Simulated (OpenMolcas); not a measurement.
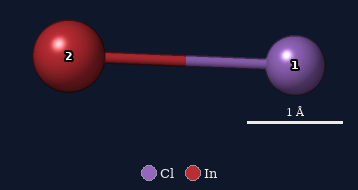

*The starting structure (ball-and-stick view, seen at a tilt; atoms are numbered from 1 in the order of the input). Sticks mark near contacts.*

Bond lengths as drawn: Cl–In 2.41 Å.

# InCl: geometry relaxation (part 1 of 5)

System: InCl, SMILES [Cl][In].
Method: HF/3-21G, RHF (OpenMolcas 26.06).

The geometry comes from this level: PBE0-D4/def2-TZVP.

What the program printed:
```
--- Start Module: gateway ---

                                              &GATEWAY

                       available to each process: 1.9 GB of memory, 1 thread

 Basis Set     1 Label: CL.3-21G....
 Basis set is read from library:.
 basistype.tbl is not found

 Basis Set     2 Label: IN.3-21G....
 Basis set is read from library:.
 basistype.tbl is not found

++    Symmetry information:
      ---------------------

                    Character Table for C1

                             E
                    a        1  x, y, xy, Rz, z, xz, Ry, yz, Rx, I
--

++    Basis set information:
      ----------------------

      Basis set label: CL.3-21G.........

      Electronic valence basis set:
      ------------------
      Associated Effective Charge  17.000000 au
      Associated Actual Charge     17.000000 au
      Nuclear Model: Point charge

      Shell  nPrim  nBasis  Cartesian Spherical Contaminant
         s       9       4        X
         p       6       3        X

      Basis set label: IN.3-21G.........

      Electronic valence basis set:
      ------------------
      Associated Effective Charge  49.000000 au
      Associated Actual Charge     49.000000 au
      Nuclear Model: Point charge

      Shell  nPrim  nBasis  Cartesian Spherical Contaminant
         s      15       6        X
         p      12       5        X
         d       6       2                 X
--

++    Molecular structure info:
      -------------------------

                    ************************************************
                    **** Cartesian Coordinates / bohr, angstrom ****
                    ************************************************

     Center  Label                x              y              z                     x              y              z
        1      CL1              0.000000       0.000000      -0.026324              0.000000       0.000000      -0.013930
        2      IN2              0.000000       0.000000       4.534568              0.000000       0.000000       2.399590
--

            Nuclear Potential Energy            182.63971974 au

--- Stop Module: gateway /rc=_RC_ALL_IS_WELL_ ---

>>> EXPORT MOLCAS_MAXITER = 50

--- Start Module: seward ---

                                              &SEWARD

                       available to each process: 1.9 GB of memory, 1 thread

               SEWARD will generate:
                  Multipole Moment integrals up to order  2
                  Kinetic Energy integrals
                  Nuclear Attraction integrals (point charge)
                  One-Electron Hamiltonian integrals
                  Velocity integrals
                  Orbital angular momentum around (  0.0000   0.0000   3.4704 )
                  Velocity quadrupole around (  0.0000   0.0000   3.4704 )
                  Two-Electron Repulsion integrals

                   Integrals are discarded if absolute value <: 1.00E-14
                   Integral cutoff threshold is set to       <: 1.00E-16

            Nuclear Potential Energy            182.63971974 au

      Basis set specifications :
      Symmetry species         a
      Basis functions           44

--- Stop Module: seward /rc=_RC_ALL_IS_WELL_ ---
--- Module seward spent 1 second ---

--- Start Module: scf ---

                                                &SCF

                       available to each process: 1.9 GB of memory, 1 thread

++    Input section:
      --------------

      Header of the integral files:

      Cartesian coordinates in angstrom:
      -----------------------------------------------------
      No.  Label        X            Y            Z
      -----------------------------------------------------
       1   CL1        0.00000000   0.00000000  -0.01393000
       2   IN2        0.00000000   0.00000000   2.39959000
      -----------------------------------------------------
      Nuclear repulsion energy =  182.63971974
--

++    Orbital specifications:
      -----------------------

      Symmetry species               1
                                     a
      Frozen orbitals                0
      Occupied orbitals             33
      Secondary orbitals            11
      Deleted orbitals               0
      Total number of orbitals      44
      Number of basis functions     44
--

      Molecular charge                           0.000

++    Optimization specifications:
      ----------------------------

      SCF Algorithm: Conventional
      Minimized density differences are used
      Number of density matrices in core                 5
      Maximum number of NDDO SCF iterations            400
      Maximum number of HF SCF iterations              400
      Threshold for SCF energy change             1.00E-09
      Threshold for density matrix                1.00E-04
      Threshold for Fock matrix                   1.50E-04
      Threshold for linear dependence             1.00E-09
      Threshold at which DIIS is turned on        1.50E-01
      Maximum depth in the DIIS procedure                5
      Maximum depth in the BFGS Hessian update          30
      Threshold at which QNR/C2DIIS is turned on  7.50E-02
      Threshold for Norm(delta) (QNR/C2DIIS)      1.00E-03
      All orbitals punched on: SCFORB
--

      Input vectors read from INPORB
      Orbital file label: *Guess orbitals

++ Convergence information
                                   SCF        iterations: Energy and convergence statistics

Iter     Tot. SCF        One-elec.       Two-elec.     Energy      Max Dij or  Max Fij      DNorm      TNorm      AccCon     Time
         Energy          Energy          Energy        Change      Delta Norm                                                in Sec.

 The total and one-electron energies are shifted by a value of      6000. a.u.

   1  -172.057151292 -2896.666108028  2541.969236997   0.00E+00    1.44E-01*   6.48E-01*    1.60E+01   5.58E+02   None         0.
   2  -172.119972542 -2891.175034408  2536.415342127  -6.28E-02*   3.72E-02*   2.02E-02*    1.18E+00   5.58E+02   EDIIS        0.
   3  -172.123274151 -2891.665624129  2536.902630239  -3.30E-03*   1.97E-02*   6.09E-03*    2.68E-01   5.58E+02   c2DIIS       0.
   4  -172.123809953 -2891.381682676  2536.618152985  -5.36E-04*   5.43E-03*   1.91E-03*    5.67E-02   5.58E+02   QNRc2DIIS    0.
   5  -172.123857209 -2891.368565886  2536.604988938  -4.73E-05*   3.75E-03*   6.90E-04*    5.89E-03   5.58E+02   QNRc2DIIS    0.
   6  -172.123866304 -2891.338893061  2536.575307019  -9.09E-06*   4.03E-04    2.15E-04*    1.35E-03   5.58E+02   QNRc2DIIS    0.
   7  -172.123866645 -2891.345747503  2536.582161120  -3.42E-07*   2.37E-04    4.30E-05     2.32E-04   5.58E+02   QNRc2DIIS    0.
   8  -172.123866685 -2891.346662081  2536.583075657  -4.02E-08*   1.13E-05    4.18E-06     9.70E-05   5.58E+02   QNRc2DIIS    0.
   9  -172.123866686 -2891.346633522  2536.583047098  -1.56E-10    9.11E-07    3.12E-07     1.99E-04   5.58E+02   QNRc2DIIS    0.

       Convergence after   9 Iterations
--

 *****************************************************************************************************************************
 *                                             SCF/KS-DFT Program, Final results                                             *
 *                                                       Final Results                                                       *
 *****************************************************************************************************************************

::    Total SCF energy                              -6172.1238666856
      One-electron energy                           -8891.3466335220
      Two-electron energy                            2536.5830470979
      Nuclear repulsion energy                        182.6397197385
      Kinetic energy (interpolated)                  6184.6355756869
      Virial theorem                                    0.9979769691
      Total spin, S(S+1)                                0.0000000000
      Total spin, S                                     0.0000000000
      Max non-diagonal density matrix element           0.0000012134
      Max non-diagonal Fock matrix element              0.0000000685

      No orbitals printed

++    Molecular charges:
      ------------------

      Mulliken charges per centre
      ---------------------------

                CL1     IN2
      Total   17.6427 48.3573

      N-E     -0.6427  0.6427

      Total electronic charge=   66.000000

      Total            charge=   -0.000000
--

++    Molecular properties:
      ---------------------

      Charge (e):
                      =   -0.0000
      Dipole Moment (debye):
      Origin of the operator (angstrom)=    0.0000    0.0000    1.8365
                   X= -1.8018E-14               Y= -1.9036E-14               Z=  4.1080E+00           Total=  4.1080E+00
      Quadrupole Moment (debye*angstrom):
      Origin of the operator (angstrom)=    0.0000    0.0000    1.8365
                  XX= -3.6032E+01              XY= -1.2477E-15              XZ= -2.1573E-14              YY= -3.6032E+01
                  YZ= -1.8610E-14              ZZ= -5.0465E+01
      In traceless form (debye*angstrom)
                  XX=  7.2166E+00              XY= -1.8716E-15              XZ= -3.2360E-14              YY=  7.2166E+00
                  YZ= -2.7914E-14              ZZ= -1.4433E+01
--

--- Stop Module: scf /rc=_RC_ALL_IS_WELL_ ---

--- Start Module: slapaf ---

                                              &SLAPAF

                       available to each process: 1.9 GB of memory, 1 thread

--- Stop Module: slapaf /rc=_RC_INVOKED_OTHER_MODULE_ ---

--- Start Module: alaska ---

                                              &ALASKA

                       available to each process: 1.9 GB of memory, 1 thread

                     Threshold for contributions to the gradient: 1.000E-07

                    ********************************************
                    * Symmetry Adapted Cartesian Displacements *
                    ********************************************

           Irreducible representation : a
           Basis function(s) of irrep: x, y, xy, Rz, z, xz, Ry, yz, Rx, I

 Basis Label        Type   Center Phase
   1   CL1          x         1     1
   2   CL1          y         1     1
   3   CL1          z         1     1
   4   IN2          x         2     1
   5   IN2          y         2     1
   6   IN2          z         2     1

                     No automatic utilization of translational and rotational invariance of the energy is employed.

 Conventional ERI gradients!

 **************************************************
 *              Molecular gradients               *
 **************************************************

  Irreducible representation: a
 ------------------------------------------------------------------------------------------
                              X                       Y                       Z
 ------------------------------------------------------------------------------------------
  CL1              -3.06879969773486E-16    1.99856847400399E-16    1.97549539491320E-02
  IN2               3.06879969773474E-16   -1.99856847400400E-16   -1.97549539491320E-02
 ------------------------------------------------------------------------------------------

--- Stop Module: alaska /rc=_RC_ALL_IS_WELL_ ---

--- Start Module: slapaf ---

                                              &SLAPAF

                       available to each process: 1.9 GB of memory, 1 thread

++       Slapaf input parameters:
         ------------------------

 Maximum number of iterations:                50
 Convergence test a la Schlegel.
 Convergence criterion on gradient/para.<=: 3.0E-04
 Convergence criterion on step/parameter<=: 3.0E-04
 Convergence criterion on energy change <=: 0.0E+00
 Parameters for step-restricted optimization
 Maximum step length (initial seed):       3.00E-01

 -RFO activated with parameters:
   Maximum number of data points used in RFO:      5
 Line search is performed

 -Optimization for minimum.
  Optimization method: RS-RFO.

 -Initial Hessian guessed by Hessian Model Function (HMF).
  HMF augmented with weak interactions.

 -Hessian update method: Broyden-Fletcher-Goldfarb-Shanno
  Maximum number of points in Hessian update:  5

 -Relaxation will be done on non-redundant internal coordinates, based on
  force constant weighted redundant internal coordinates.

--

 ******************************************
 * Statistics of the internal coordinates *
 ******************************************
 Translations and Rotations:         0
 Bonds                     :         1
 Angles                    :         0
 Torsions                  :         0
 Out-of-plane angles       :         0

**********************************************************************************************************************
*                                    Energy Statistics for Geometry Optimization                                     *
**********************************************************************************************************************
                       Energy     Grad      Grad              Step                 Estimated   Geom       Hessian
Iter      Energy       Change     Norm      Max    Element    Max     Element     Final Energy Update Update   Index
  1  -6172.12386669  0.00000000 0.027938  0.019755 nrc001   0.059649  nrc001    -6172.12445587 RS-RFO  None      0

       +----------------------------------+----------------------------------+
       +    Cartesian Displacements       +    Gradient in internals         +
       +  Value      Threshold Converged? +  Value      Threshold Converged? +
 +-----+----------------------------------+----------------------------------+
 + RMS + 2.9825E-02  1.2000E-03     No    + 2.7938E-02  3.0000E-04     No    +
 +-----+----------------------------------+----------------------------------+
 + Max + 2.9825E-02  1.8000E-03     No    + 1.9755E-02  4.5000E-04     No    +
 +-----+----------------------------------+----------------------------------+

 Convergence not reached yet!

*****************************************************************************************************************
*****************************************************************************************************************

++ Geometry section
```

Time and hardware: the OpenMolcas run behind this (2 atoms in its input) took 17 s on one thread of Intel Xeon Platinum 8259CL (Skylake/Cascade Lake). The command was `pymolcas calc.input > calc.log`. The host was shared with other jobs.
